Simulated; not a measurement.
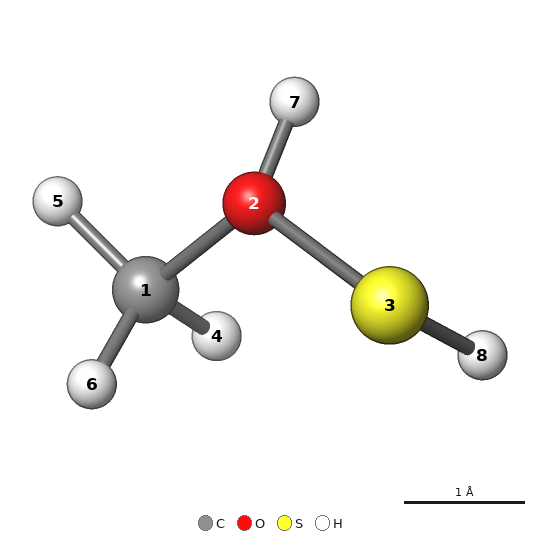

Numbered structure. Charge +1, singlet. Computed geometry: PBE0-D4/def2-TZVP optimisation. No frequency run is at hand to confirm it as a minimum.

Give the bond lengths.

```
 bond  length (Å)   order
C1–O2       1.485  single
C1–H4       1.088  single
C1–H5       1.088  single
C1–H6       1.086  single
O2–S3       1.727  single
O2–H7       0.973  single
S3–H8       1.351  single
```

Timing: the PBE0-D4/def2-TZVP relaxation behind this (8 atoms in its input) took 30 s of wall time on 2 threads of Arm Neoverse N1. The host was shared, so the time is rough. The program was a development build.
